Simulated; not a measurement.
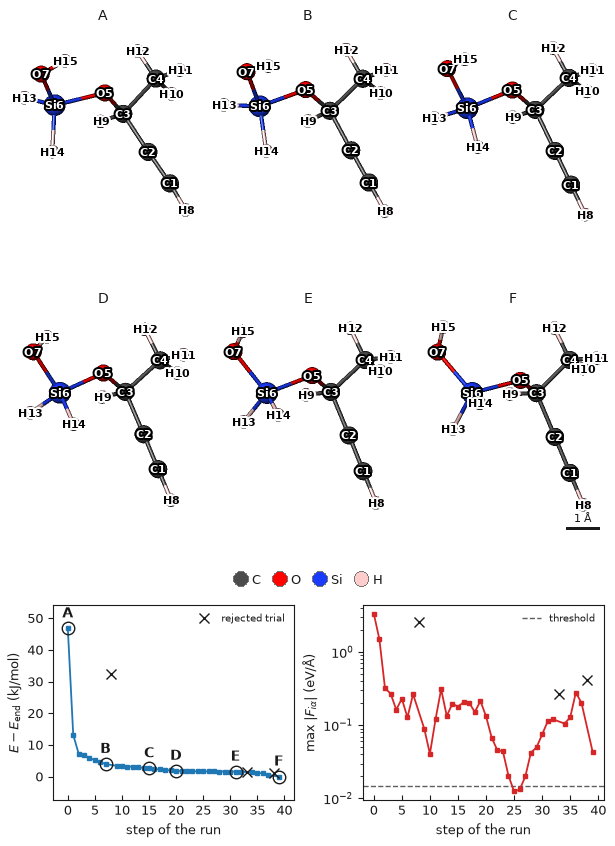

Frames of a relaxation of C$_{4}$H$_{8}$O$_{2}$Si, marked on the history of the run. A ball-and-stick model, seen from a free direction.

The run was meant to prepare an end point of a later path (torsion) calculation, from a guessed geometry; whether the relaxed structure still is that end point isn't judged here.

Method: RKS B3LYP-D4/def2-SVP.

Input file:
```yaml
crystal:
  periodic: [false, false, false]
  atoms:
    - { symbol: C, position_ang: [-0.5932, -2.5334, 1.1592] }
    - { symbol: C, position_ang: [-0.1663, -1.6014, 0.4972] }
    - { symbol: C, position_ang: [0.386, -0.5014, -0.3147] }
    - { symbol: C, position_ang: [2.0155, -0.5147, -0.1892] }
    - { symbol: O, position_ang: [-0.0226, 0.7513, 0.1813] }
    - { symbol: Si, position_ang: [-1.371, 1.4779, -0.4669] }
    - { symbol: O, position_ang: [-1.5518, 2.9467, 0.2406] }
    - { symbol: H, position_ang: [-1.0298, -3.2569, 1.721] }
    - { symbol: H, position_ang: [0.1657, -0.615, -1.3192] }
    - { symbol: H, position_ang: [2.3595, -1.4715, -0.5208] }
    - { symbol: H, position_ang: [2.253, -0.3795, 0.8736] }
    - { symbol: H, position_ang: [2.3996, 0.2995, -0.7522] }
    - { symbol: H, position_ang: [-1.2169, 1.6537, -1.937] }
    - { symbol: H, position_ang: [-2.5879, 0.6373, -0.1932] }
    - { symbol: H, position_ang: [-1.0616, 3.0565, 1.0497] }
basis:
  gaussian: { orbitals: def2-SVP }
hamiltonian:
  xc: b3lyp
  dispersion: d4
relax:
  f_tol: 0.015
  max_steps: 40
```

Command:
```bash
dft run input.yaml --threads 2 --pin off --max-ram 3072MiB --backend cpu --events-out ev --progress --plain --runs-dir out
```

### Describe the path.

The relaxation stopped without meeting its thresholds, so the last structure isn't shown to be converged. It used up its limit of 40 steps. The largest moves after the best rigid fit, 1.77 Å, are those of H13 and H14. By element the largest moves are H 1.77 Å, O 1.13 Å, C 0.67 Å, Si 0.46 Å. Some distances before and after: C3–C4 1.634 → 1.528 Å, C3–H9 1.035 → 1.108 Å, C1–H8 1.015 → 1.074 Å, C4–H12 1.062 → 1.100 Å. Among the angles between lasting bonds that change: C3–O5–Si6 119.1° → 125.9°, C2–C1–H8 174.5° → 179.8°, H10–C4–H12 113.9° → 109.2°. Among other motions, groups turn about O5–Si6 by about 75°, Si6–O7 by about 50°. After 36 accepted moves (39 points after the start) the energy has fallen by 46.8 kJ/mol. Largest force component: 3.4 eV/Å at the start, 0.043 eV/Å at the end. The line search rejected the trial steps at points 8, 33, 38 of the run, counted from 0. The forces were under the threshold at step 25 (counted from 0), but the run went on from there. From step 0 to 7: H13 moves most (0.34 Å), energy −42.8 kJ/mol. From step 7 to 15: H14 moves most (0.47 Å), energy −1.38 kJ/mol. From step 15 to 20: H13 moves most (0.42 Å), energy −0.79 kJ/mol. From step 20 to 31: H atoms move most (0.45 Å), energy −0.26 kJ/mol. From step 31 to 39: H15 moves most (0.46 Å), energy −1.56 kJ/mol.

```csv
step,"E − E(0), kJ/mol","largest force component, eV/Å",note
0,0.00,3.3573,
1,-33.58,1.4984,
2,-39.52,0.3198,
3,-40.09,0.2718,
4,-40.77,0.1629,
5,-41.67,0.2306,
6,-42.24,0.1282,
7,-42.78,0.2658,
8,-14.29,2.6180,rejected
9,-43.37,0.0895,
10,-43.47,0.0406,
12,-43.62,0.3112,
13,-43.82,0.1343,
15,-44.16,0.1804,
16,-44.35,0.2060,
18,-44.73,0.1517,
19,-44.76,0.2147,
21,-45.00,0.0679,
22,-45.07,0.0458,
24,-45.11,0.0205,
25,-45.13,0.0125,
27,-45.14,0.0199,
28,-45.15,0.0423,
30,-45.18,0.0751,
31,-45.21,0.1136,
33,-45.17,0.2676,rejected
34,-45.41,0.1054,
36,-45.69,0.2798,
37,-46.22,0.2034,
39,-46.76,0.0432,
```

Time and hardware: the B3LYP-D4/def2-SVP relaxation behind this (15 atoms in its input) lasted 2.7 min of wall time on 2 threads of Arm Neoverse V2, with a peak memory of 0.41 GiB. The host was shared with other jobs. The program was a development build.
